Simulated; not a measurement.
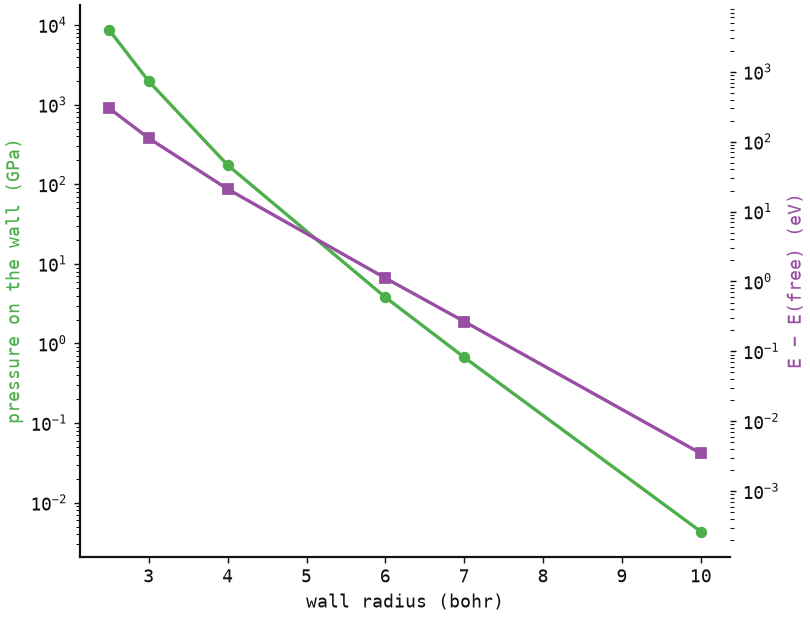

System: a free Og atom, configuration [Rn] 5f14 6d10 7s2 7p6. It is put inside a hard spherical wall of varying radius. All numbers are computed, not measured: scalar-relativistic Kohn-Sham, LDA (Slater exchange, Perdew-Wang correlation), spin-polarised, spherical densities, point nucleus (the in-house radial solver). The plot shows the pressure on the wall (left axis) and the energy above the free species (right axis).

> Read the pressure and the energy cost of confinement.

The pressure grows from 0.0043 GPa at 10 bohr through 3.8 GPa at 6 bohr to 8600 GPa at 2.5 bohr, and the energy above the free species from 0.00347 eV through 1.12 eV to 299.1 eV. The pressure is −dE/dV with V = 4πR³/3.

Cost: 8 timed runs behind this took 0.5 to 0.56 s of wall time each (median 0.52 s), on one thread (processor not recorded).
